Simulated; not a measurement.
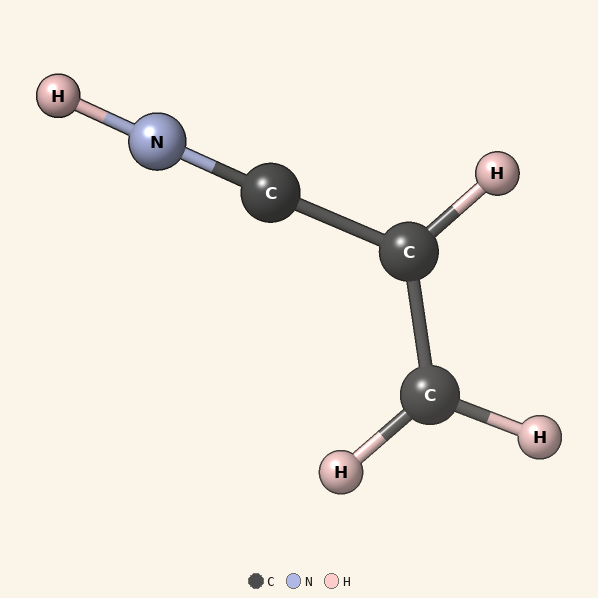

All atoms lie in one plane, which faces the viewer. Charge +1, singlet. The computed structure is the end point of a PBE-D4/def2-SVP optimisation. No frequency run is at hand to confirm it as a minimum.

Q: List the symmetry elements and name the point group.

A: It has 1 mirror plane, so the point group is Cs. The group has 2 operations. The geometry is achiral, and symmetry allows a dipole moment.

The calculation behind this (8 atoms in its input) took 13 s on 2 threads of Arm Neoverse V1. The host was shared, so the time is rough. The program was a development build.
